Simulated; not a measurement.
## Se on Al(111), fcc start, 2x2 cell: work function, bands and core levels

Aim: how the adsorbate changes the work function, the valence spectrum and the core levels in Se on Al(111), fcc start, 2x2 cell.

Calculated with an electronic-structure code; DFT, PBE, plane-wave PAW, default files, scalar-relativistic.

### 1. The starting structure

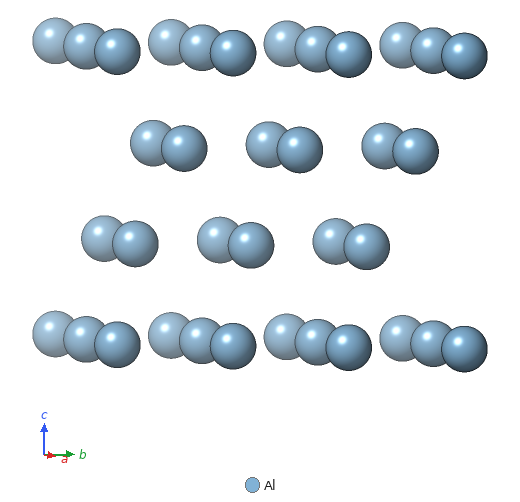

The starting structure, seen from the side, with the c axis up (aluminium light blue). 2×3×1 cells are drawn. Some periodic images of atoms are drawn too.

The cell holds 4 atoms: 4 Al. Cell: a = 2.857 Å, b = 2.857 Å, c = 21.997 Å, α = 90.0°, β = 90.0°, γ = 60.0°. It derives from Al. Vacuum lies along c.

### 2. The clean face

The clean face is the reference for what the added atoms change.

input.yaml reads:

```yaml
crystal:
  lattice:
    - [2.856711396, 0.0, 0.0]
    - [1.428355698, 2.4739846402, 0.0]
    - [0.0, 0.0, 21.9974852626]
  atoms:
    - { symbol: Al, position: [0.0, 0.0, 0.659051937] }
    - { symbol: Al, position: [0.666666667, 0.666666667, 0.553017312] }
    - { symbol: Al, position: [0.333333333, 0.333333333, 0.446982688] }
    - { symbol: Al, position: [0.0, 0.0, 0.340948063] }
kpoints:
  mp_grid: { grid: [18, 18, 1] }
scf:
  occupations: { method: fermi_dirac, width: 0.05 }
  n_extra_bands: 12
hamiltonian:
  xc: pbe
  pseudopotentials: { kind: paw }
output:
  forces: true
  write_potential: true
  volumetric_format: []
  dos:
    projected: true
    de: 0.05
    e_range: [-30, 12]
    method: { smearing: { sigma: 0.1, scheme: gaussian } }
efield:
  axis: 3
  dipole_correction: true
relax:
  f_tol: 0.03
  max_steps: 50
  constraints: [{ sites: [2, 3] }]
```

On the command line:

```console
$ dft run input.yaml --threads 4 --pin off --max-ram 12288MiB --backend cpu --events-out ev --progress --plain --runs-dir out
```

Numbers of over 12 decimals in the logs are rounded to 6 here.

Output:

```text
scf.n_extra_bands = 12 over 6 filled bands (N_el = 12.0): the run solves 18 bands
Engine: dft, aarch64-unknown-linux-gnu
Pseudopotentials: kind: paw
Pseudopotential: Al, paw, valence charge 3, recommended cutoff 420 eV (normal), Al.paw
Functional definition: PBE
  parameter kappa = 0.804
  parameter beta = 0.066725
  exchange = pbe_x(kappa = kappa, mu = beta*pi^2/3)
  correlation = pbe_c(beta = beta)
Crystal: 4 atoms, lattice volume = 155.466 Å³
Basis set: ecut = 420 eV, 3061 PW (Γ), exchange–correlation on 40×40×300 points (8 copies of the dense FFT grid, shifted against one another)
Bands: 18, of which v1, the nominal top of the filled ones, is band 6 counted from 1 (5 counted from 0)
Symmetry: 6 space group operations
k-points: 37 of 324 (time reversal used)
Non-local potential: Al, projectors of the file, l = 0: 2, l = 1: 2, l = 2: 1
PAW form: soft (Blöchl's): semilocal exchange-correlation on the pseudo side does not see the compensation charge
PAW one-centre angular grid: Al, 110 points (default); XC on 64 Gauss nodes
Initial density: superposition of atomic densities (neutral atoms: chi_scale 0, normalization atom), corrected by the library's trained network
Initial wavefunctions: pseudopotential atomic-orbital guess
Functional: x = pbe(κ = 0.804, μ = 0.219515), c = pbe(β = 0.066725)
SCF iter   1: F=—  HF=-2149.258713 eV  |F-HF|=—  |Δ(HF+E_count)|=         —  Δρ=1.41e-3  dr2=3.94e-2  ethr=1.77e-3  p=0.000 e·Å  D=4.05e-14 V/Å  ΔV_dip=-0.00 eV  dr2_dipole=4.36e-8  V_vac-E_F(+/−)=3.98/3.98 eV  ⟨swp⟩=8.9  Hψ=5531  notcnv=0  defer=60
efield: sawtooth ramp at fractional position 0.9500 (placed from the atoms, in the widest stretch of the axis that holds none; the zero of the levels goes with the place), width 0.1000; the density the first Hamiltonian is built on has a dipole p = 0.000 e·Å; the dipole correction subtracts the counter field D = 4.05e-14 V/Å, which shifts the + side's vacuum level by -0.00 eV against the − side's; the planar-averaged density in the ramp window peaks in size at 1.0e-4 e/Å³
preconditioner: auto → LDOS  [metal: Δε(μ)=0.020 eV  Ē_g=9.222 eV  σ=0.050 eV  W_gap=0.10  n_scr=12 (ndim 8)  ℏωp=10.3 eV  f_vac=0.460  D(μ)=2.35/eV (n_scr^D=10)  β→1.0]
SCF iter   2: F=—  HF=-2149.256720 eV  |F-HF|=—  |Δ(HF+E_count)|=   1.99e-3  Δρ=5.84e-4  dr2=1.65e-3  ethr=3.28e-4  p=0.000 e·Å  D=3.69e-7 V/Å  ΔV_dip=-0.00 eV  dr2_dipole=3.10e-8  V_vac-E_F(+/−)=4.06/4.06 eV  ⟨swp⟩=2.3  Hψ=1138  notcnv=0  defer=152
SCF iter   3: F=—  HF=-2149.256719 eV  |F-HF|=—  |Δ(HF+E_count)|=   7.57e-7  Δρ=2.84e-4  dr2=7.99e-4  ethr=1.38e-5  p=-0.000 e·Å  D=-4.84e-7 V/Å  ΔV_dip=0.00 eV  dr2_dipole=4.69e-10  V_vac-E_F(+/−)=4.05/4.05 eV  ⟨swp⟩=2.7  Hψ=806  notcnv=0  defer=154
iter 4 did not close the SCF: its close was put off for the readings that it lacked (scf_convergence_deferred on its scf_iter line)
SCF iter   4: F=-2149.256638 eV  HF=-2149.256644 eV  |F-HF|=6.17e-6  |Δ(HF+E_count)|=   7.53e-5  Δρ=4.38e-5  dr2=1.20e-5  ethr=6.66e-6  p=0.000 e·Å  D=4.98e-8 V/Å  ΔV_dip=-0.00 eV  dr2_dipole=3.73e-11  V_vac-E_F(+/−)=4.05/4.05 eV  ⟨swp⟩=2.0  Hψ=650  notcnv=0  defer=154
iter 5 did not close the SCF: its close was put off for the readings that it lacked (scf_convergence_deferred on its scf_iter line)
SCF iter   5: F=-2149.256645 eV  HF=-2149.256645 eV  |F-HF|=1.73e-7  |Δ(HF+E_count)|=   9.81e-7  Δρ=9.72e-6  dr2=3.26e-7  ethr=1.00e-7  p=0.000 e·Å  D=7.53e-8 V/Å  ΔV_dip=-0.00 eV  dr2_dipole=1.45e-11  V_vac-E_F(+/−)=4.05/4.05 eV  ⟨swp⟩=2.3  Hψ=844  notcnv=0  defer=154
SCF iter   6: F=-2149.256645 eV  HF=-2149.256645 eV  |F-HF|=1.17e-8  |Δ(HF+E_count)|=   2.89e-7  Δρ=2.22e-6  dr2=4.27e-8  ethr=2.71e-9  p=0.000 e·Å  D=3.55e-8 V/Å  ΔV_dip=-0.00 eV  dr2_dipole=1.26e-13  V_vac-E_F(+/−)=4.05/4.05 eV  ⟨swp⟩=13.1  Hψ=4826  notcnv=0
SCF 1 converged in 6 iterations: F = -2149.256645 eV  dr2 = 4.27e-8
  greatest PAW one-centre occupation: 0.464 electrons in one spin orbital (limit 2), on the Al atom at site 3 (counted from 0), in its partial waves of l = 0
relax step   1: F+E_penalty+E_count = -2149.25664547 eV  Δ(F+E_penalty+E_count) = +0.000e0 eV  max|allowed force component| = 1.258e-1 eV/Å  Δτ_max = 0.0000 Å  (6 SCF iters, dr2 threshold 2.25e-5 eV, accepted)
Initial density: handed on by an earlier stage of this run
Initial wavefunctions: those handed on with the density
iter 1 solved again at ethr=1.70e-4 eV; its pass at ethr=3.10e-3 eV (dr2=2.04e-2 eV) is discarded
SCF iter   1: F=—  HF=-2149.260152 eV  |F-HF|=—  |Δ(HF+E_count)|=         —  Δρ=9.79e-4  dr2=2.04e-2  ethr=1.70e-4  p=0.000 e·Å  D=3.51e-8 V/Å  ΔV_dip=-0.00 eV  dr2_dipole=3.78e-3  V_vac-E_F(+/−)=4.04/4.04 eV  ⟨swp⟩=1.9  Hψ=2783  notcnv=0  defer=170
efield: sawtooth ramp at fractional position 0.9500 (handed on by an earlier solve), width 0.1000; the density the first Hamiltonian is built on has a dipole p = 0.000 e·Å; the dipole correction subtracts the counter field D = 3.51e-8 V/Å, which shifts the + side's vacuum level by -0.00 eV against the − side's; the planar-averaged density in the ramp window peaks in size at 3.2e-6 e/Å³
preconditioner: auto → LDOS  [metal: Δε(μ)=0.019 eV  Ē_g=9.219 eV  σ=0.050 eV  W_gap=0.10  n_scr=12 (ndim 8)  ℏωp=10.3 eV  f_vac=0.459  D(μ)=2.31/eV (n_scr^D=10)  β→1.0]
SCF iter   2: F=—  HF=-2149.258723 eV  |F-HF|=—  |Δ(HF+E_count)|=   1.43e-3  Δρ=5.60e-4  dr2=2.00e-3  ethr=1.70e-4  p=-0.000 e·Å  D=-6.16e-5 V/Å  ΔV_dip=0.00 eV  dr2_dipole=4.09e-4  V_vac-E_F(+/−)=4.03/4.03 eV  ⟨swp⟩=2.0  Hψ=657  notcnv=0  defer=170
SCF iter   3: F=—  HF=-2149.258476 eV  |F-HF|=—  |Δ(HF+E_count)|=   2.47e-4  Δρ=2.33e-4  dr2=6.11e-4  ethr=1.67e-5  p=0.000 e·Å  D=1.44e-4 V/Å  ΔV_dip=-0.00 eV  dr2_dipole=5.71e-5  V_vac-E_F(+/−)=4.03/4.03 eV  ⟨swp⟩=2.2  Hψ=835  notcnv=0  defer=170
SCF iter   4: F=—  HF=-2149.258431 eV  |F-HF|=—  |Δ(HF+E_count)|=   4.51e-5  Δρ=2.18e-5  dr2=2.16e-6  ethr=5.09e-6  p=0.000 e·Å  D=1.96e-4 V/Å  ΔV_dip=-0.00 eV  dr2_dipole=7.73e-7  V_vac-E_F(+/−)=4.02/4.03 eV  ⟨swp⟩=1.7  Hψ=652  notcnv=0  defer=170
SCF iter   5: F=-2149.258434 eV  HF=-2149.258434 eV  |F-HF|=2.43e-7  |Δ(HF+E_count)|=   3.20e-6  Δρ=8.48e-6  dr2=4.65e-7  ethr=8.25e-9  p=0.000 e·Å  D=2.20e-4 V/Å  ΔV_dip=-0.00 eV  dr2_dipole=3.28e-9  V_vac-E_F(+/−)=4.02/4.03 eV  ⟨swp⟩=16.1  Hψ=4941  notcnv=0
SCF 2 converged in 5 iterations: F = -2149.258434 eV  dr2 = 4.65e-7
  greatest PAW one-centre occupation: 0.464 electrons in one spin orbital (limit 2), on the Al atom at site 0 (counted from 0), in its partial waves of l = 0
relax step   2: F+E_penalty+E_count = -2149.25843415 eV  Δ(F+E_penalty+E_count) = -1.789e-3 eV  max|allowed force component| = 3.864e-2 eV/Å  Δτ_max = 0.0430 Å  (5 SCF iters, dr2 threshold 9.90e-7 eV, accepted)
SCF iter   1: F=—  HF=-2149.258632 eV  |F-HF|=—  |Δ(HF+E_count)|=         —  Δρ=1.96e-4  dr2=6.71e-4  ethr=3.98e-5  p=0.000 e·Å  D=2.20e-4 V/Å  ΔV_dip=-0.00 eV  dr2_dipole=1.14e-4  V_vac-E_F(+/−)=4.03/4.03 eV  ⟨swp⟩=2.6  Hψ=1719  notcnv=0  defer=166
efield: sawtooth ramp at fractional position 0.9500 (handed on by an earlier solve), width 0.1000; the density the first Hamiltonian is built on has a dipole p = 0.000 e·Å; the dipole correction subtracts the counter field D = 2.20e-4 V/Å, which shifts the + side's vacuum level by -0.00 eV against the − side's; the planar-averaged density in the ramp window peaks in size at 3.0e-6 e/Å³
preconditioner: auto → LDOS  [metal: Δε(μ)=0.036 eV  Ē_g=9.212 eV  σ=0.050 eV  W_gap=0.17  n_scr=12 (ndim 8)  ℏωp=10.3 eV  f_vac=0.460  D(μ)=2.30/eV (n_scr^D=10)  β→1.0]
SCF iter   2: F=—  HF=-2149.258555 eV  |F-HF|=—  |Δ(HF+E_count)|=   7.63e-5  Δρ=1.40e-4  dr2=1.00e-4  ethr=5.59e-6  p=0.000 e·Å  D=2.48e-4 V/Å  ΔV_dip=-0.01 eV  dr2_dipole=1.07e-5  V_vac-E_F(+/−)=4.02/4.03 eV  ⟨swp⟩=1.4  Hψ=1001  notcnv=0  defer=166
SCF iter   3: F=—  HF=-2149.258548 eV  |F-HF|=—  |Δ(HF+E_count)|=   6.91e-6  Δρ=2.71e-5  dr2=1.23e-5  ethr=8.37e-7  p=0.000 e·Å  D=1.56e-4 V/Å  ΔV_dip=-0.00 eV  dr2_dipole=3.28e-6  V_vac-E_F(+/−)=4.02/4.03 eV  ⟨swp⟩=2.5  Hψ=777  notcnv=0  defer=166
SCF iter   4: F=—  HF=-2149.258574 eV  |F-HF|=—  |Δ(HF+E_count)|=   2.55e-5  Δρ=8.01e-6  dr2=1.25e-6  ethr=1.03e-7  p=0.000 e·Å  D=1.22e-4 V/Å  ΔV_dip=-0.00 eV  dr2_dipole=2.57e-7  V_vac-E_F(+/−)=4.02/4.03 eV  ⟨swp⟩=1.5  Hψ=538  notcnv=0  defer=166
SCF iter   5: F=-2149.258574 eV  HF=-2149.258574 eV  |F-HF|=5.14e-9  |Δ(HF+E_count)|=   2.66e-8  Δρ=1.91e-6  dr2=2.39e-8  ethr=8.33e-10  p=0.000 e·Å  D=1.18e-4 V/Å  ΔV_dip=-0.00 eV  dr2_dipole=6.99e-9  V_vac-E_F(+/−)=4.02/4.03 eV  ⟨swp⟩=11.8  Hψ=4067  notcnv=0
SCF 3 converged in 5 iterations: F = -2149.258574 eV  dr2 = 2.39e-8
relax step   3: F+E_penalty+E_count = -2149.25857386 eV  Δ(F+E_penalty+E_count) = -1.397e-4 eV  max|allowed force component| = 3.446e-3 eV/Å  Δτ_max = 0.0055 Å  (5 SCF iters, accepted)
NSCF: frozen V_eff on 37 k-points
the band table was solved once a step of the walk had ended and its energy, with any forces and stress, was formed, with the checks that follow a solve (5969 applications of the Hamiltonian). They found nothing against the state; the energy, forces and stress were not computed again (output.eigenvalues in the input reference)
WARN: The input density's exchange-correlation potential varies sharply where the density is thin. Do not read a vacuum level from v_tot or v_xc, or from such a field of the output density. On a cell that repeats whose density bears no net charge and no dipole along the vacuum's axis use v_es (v_loc + v_h of the components); under efield.dipole_correction with no amplitude use v_es + v_field, which holds any external [...]
SCF converged after 5 iterations
Free energy (F): -2149.258574 eV
Harris-Foulkes:  -2149.258574 eV  (|F-HF|=5.14e-9)
Internal energy: -2149.240118 eV  (E = F + TS)
E sigma→0 (E₀):  -2149.249346 eV
Entropy (-TS):   -0.018456 eV (-4.614 meV/atom)
Fermi energy:    1.109540 eV
Dipole field:    D = -0.000010 V/Å  (p = -0.000008 e·Å, saw-weighted, corrected)
Work function:   Φ+ = 4.0248 eV   Φ− = 4.0246 eV
Levels:          The Fermi level and band energies are counted from a zero that moves with the ramp; work functions are not
--- Per-component energies (eV) ---
  E_band       = -36.810086
  E_kinetic    = 87.737833
  E_local      = -2239.659427  (includes V_loc(G=0)·N_el)
  E_nonlocal   = 41.740702
  E_hartree    = 1100.516777
  E_xc         = -156.907734
  E_vxc        = -113.085475  (∫ρ·V_xc dr)
  E_paw        = -1869.248704  (= ΣΔE_a)
  E_vpaw       = -14.574711  (= ΣTr[D̂ρ^β])
  E_aug_tail   = -0.000009  (compensation charges beyond the density's cutoff)
  E_efield     = 0.000000  (sawtooth field / dipole correction)
  E_vefield    = -0.000002  (∫n·V_field dr)
  E_ewald      = 886.580443
  E_smearing   = -0.018456  (= −TS)
  E_closure    = 0.000000  (closes the sum)
  Σ components = -2149.258574   (vs F -2149.258574, Δ=0.00e0)
--- Forces (eV/Å), atoms counted from 1 ---
  atom   1  Al    -0.00000000    -0.00000000     0.00344611
  atom   2  Al    -0.00000000    -0.00000000    -0.00254952
  atom   3  Al     0.00000000     0.00000000     0.02729545
  atom   4  Al     0.00000000     0.00000000    -0.02816866
  max |Σ_I F_I| component: 2.34e-5 eV/Å
--- Band table (eV; the first three rows and the last of 37) ---
  k-point 0: bands = [... 2 lower, -7.0033, -4.7404, -2.2777, 0.6417, 3.2028, 4.6949, 5.0658, 6.6550, ... 8 higher]
  k-point 1: bands = [... 2 lower, -6.9298, -4.6670, -2.2078, 0.7114, 3.2724, 4.7676, 5.1396, 6.7259, ... 8 higher]
  k-point 2: bands = [... 2 lower, -6.7096, -4.4473, -1.9983, 0.9193, 3.4787, 4.9838, 5.3596, 6.9304, ... 8 higher]
  k-point 36: bands = [... 2 lower, -1.8675, -0.9567, -0.9490, -0.8224, 0.4838, 0.4847, 1.5028, 3.0262, ... 8 higher]
--- Relaxed structure (3 steps of the walk, 3 accepted, 0 SCFs on fresh bases) ---
  F+E_penalty+E_count = -2149.25857386 eV   max|allowed force component| = 3.446e-3 eV/Å
  atoms:
    - { symbol: Al, position: [-1.1031560427384706e-18, 0, 0.657762] }
    - { symbol: Al, position: [0.666667, 0.666667, 0.551293] }
    - { symbol: Al, position: [0.333333, 0.333333, 0.446983] }
    - { symbol: Al, position: [0.0, 0.0, 0.340948] }
```

Wall time 5.3 s (4 threads of Arm Neoverse V2, shared host); peak memory 0.42 GiB; 20 s of CPU time.

The steps of the relaxation:

```csv
step,energy less that of the first step (eV),largest force component (eV/Å)
1,0.0000,0.1258
2,-0.0018,0.0386
3,-0.0019,0.0034
```

The run keeps the 6 symmetry operations that it works with, so distortions that break them were not tested.

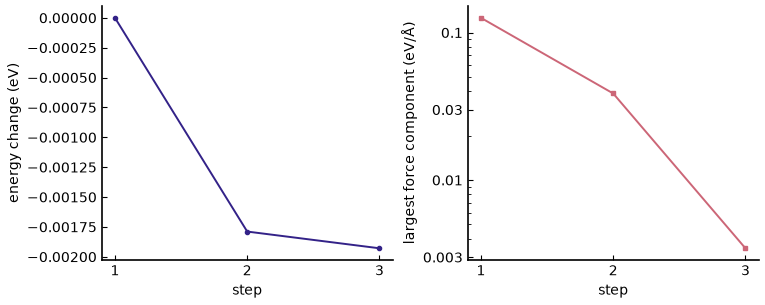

Energy and largest force along the relaxation.

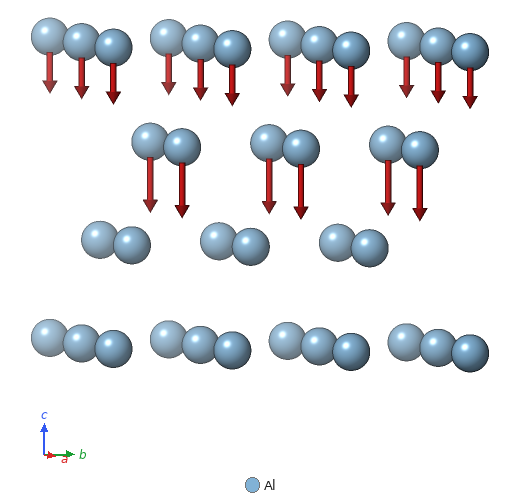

Displacements in the relaxation, exaggerated; the longest in the cell stands for 0.04 Å. 2×3×1 cells are drawn. Some periodic images of atoms are drawn too.

The atoms that moved most (Å):

```csv
atom,dx,dy,dz,length
Al2,0.000,0.000,-0.038,0.038
Al1,0.000,0.000,-0.028,0.028
```

Final coordinates:

```xyz
4
Lattice="2.8567 0.0000 0.0000 1.4284 2.4740 0.0000 0.0000 0.0000 21.9975" Properties=species:S:1:pos:R:3
Al    0.0000    0.0000   14.4691
Al    2.8567    1.6493   12.1271
Al    1.4284    0.8247    9.8325
Al    0.0000    0.0000    7.5000
```

This step gave:

- free energy: -2149.2586 eV
- energy at zero smearing: -2149.2493 eV
- smearing term TS: 0.01846 eV
- Fermi energy: 1.110 eV
- symmetry operations: 6
- zero of energy: Fermi level
- share of occupied states in no projected shell: 0.0161 of the occupied states in the window
- DOS at the Fermi level: 2.296 states/eV/cell
- work function, upper face: 4.024 eV
- work function, lower face: 4.026 eV

The planar mean, electrostatic potential oscillates, so the rows of the table below give means over windows of 2 Å about each position, cut where the curve ends. Its maxima inside the range that stand out by 2 % of the span (Å: eV): 8.7: -0.522, 11.0: -0.695, 13.3: -0.506. Its minima: 7.5: -7.29, 9.8: -7.43, 12.2: -7.42, 14.5: -7.28.

From the Fermi level. Table of planar mean, electrostatic potential by z; means over each step:

```csv
z (Å),"planar mean, electrostatic potential (eV)"
0,4.03
2,4.03
4,4.00
6,1.37
8,-4.63
10,-5.22
12,-5.25
14,-4.67
16,1.52
18,4.00
20,4.02
```

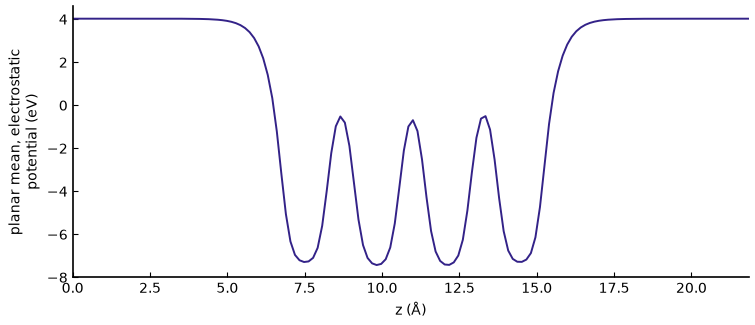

Planar mean, electrostatic potential, plotted against z.

The spectra weight each projected shell by its atomic cross section (Dirac–Hartree–Slater) and angular factor, for linear light with the analyser at 54.7° from the polarisation. Broadening, on top of any smearing of the DOS itself: a Gaussian of 0.1 eV and a Lorentzian of 0.05 eV plus 0.03 times the binding energy (full widths), Fermi edge at 77 K. Each atom is damped by exp[−depth/(λ cos θ)], θ = 0° from the normal, λ from the universal curve. Curves are cut 10 eV under the photon energy, above any shell that the free atom's threshold puts out of reach, or at the lower edge of the window: 11.2 eV at 21.2 eV, 12.6 eV at 60 eV, 12.6 eV at 400 eV, 12.6 eV at 1486.7 eV and 12.6 eV at 8047.8 eV. Dipole terms alone, which is rough above 3 keV; no background, satellites or final-state effects.

How the area divides among the shells (%):

```csv
shell,21.2 eV,60 eV,400 eV,1486.7 eV,8047.8 eV
Al 3s,52.1,38.8,58.0,81.2,95.4
Al 3p,47.9,61.2,42.0,18.8,4.6
```

Cross sections used, in Mb an electron:

```csv
shell,21.2 eV,60 eV,400 eV,1486.7 eV,8047.8 eV
Al 3s,0.15,0.11,0.0054,3.5e-4,4.3e-6
Al 3p,0.070,0.084,0.0019,4.0e-5,1.0e-7
```

At the Fermi level the DOS is 2.30 states/eV a cell, and on the broadened curves Al 3p holds 60 % of the total there.

(Continued in part 2 of 4.)

[Logs are printed without paths, hosts, clocks, repeated set-up lines and the standing remarks that a program may print on its own settings, such as how far it seeks lower states.]

[Hosts, paths, dates, database ids (printed as entryN), source tags and the programs' standing remarks are cut or masked in the printed files.]

[Maps of the electrostatic potential energy from the program leave out the sawtooth potential of an applied field or a dipole correction, so their vacuum need not be flat; work functions include it.]
